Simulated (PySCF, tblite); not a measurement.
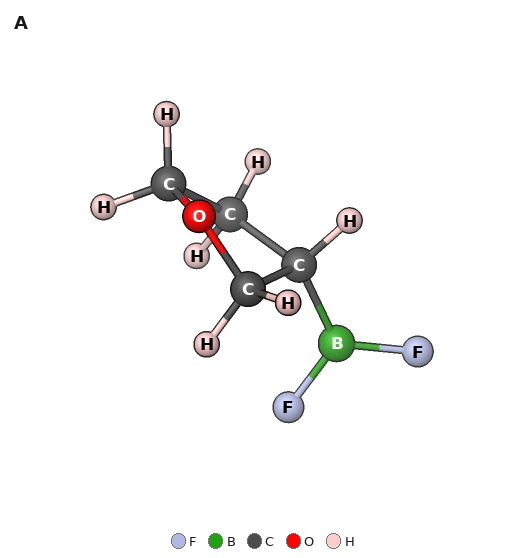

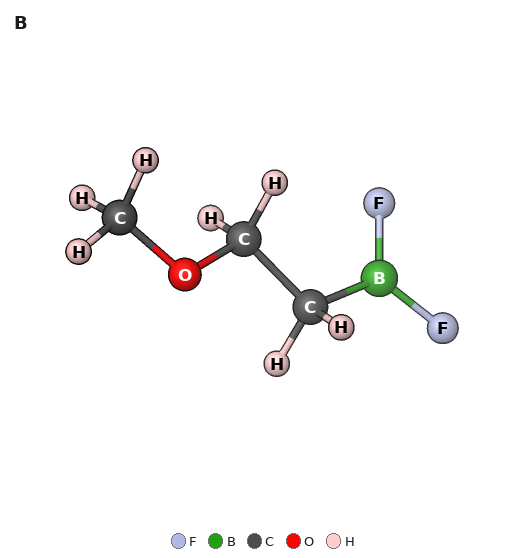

Two related species, optimised with GFN2-xTB; properties computed with PySCF 2.14.0. Both: charge 0, singlet.

Question: What are A and B?

Answer: A is C4H7BF2O (FB(F)[C@H]1CCOC1), B is C3H7BF2O (COCCB(F)F).

Compare them. With CAM-B3LYP/def2-SVPD: dipole moment (D), HOMO–LUMO gap (eV), HOMO energy (Kohn–Sham orbital) (eV), lowest vertical singlet excitation (eV), mean static polarisability (bohr³). With PBE0/pcSseg-1: shielding of B (ppm), Hirshfeld charge of B (e), IAO charge of B (e). With GFN2-xTB: mean B–C length (Å), mean B–F length (Å).

```
                               quantity      A      B
                      dipole moment (D)   1.18   1.71
                     HOMO–LUMO gap (eV)   9.92  10.02
   HOMO energy (Kohn–Sham orbital) (eV)  −9.07  −9.14
lowest vertical singlet excitation (eV)   7.05   7.17
     mean static polarisability (bohr³)   61.5   56.0
                   shielding of B (ppm)   71.3   72.1
              Hirshfeld charge of B (e)   0.32   0.33
                    IAO charge of B (e)   0.73   0.74
                    mean B–C length (Å)  1.578  1.575
                    mean B–F length (Å)  1.317  1.318
```

Each is one conformer, and GFN2-xTB frequency runs at these geometries show minima.

The geometry is semi-empirical. Around B such bond lengths and angles can be off by a tenth of an ångström or more and by several degrees, and values that hang on the shape move with them.

Wall-clock times with 14 to 15 atoms in the input: PBE0/pcSseg-1 NMR shielding in PySCF (2 runs), 15 to 26 s each; TDDFT CAM-B3LYP/def2-SVPD in PySCF (2 runs), 36 to 49 s each. They ran on one thread of Arm Neoverse V1. The hosts were shared with other jobs, which can slow a run.
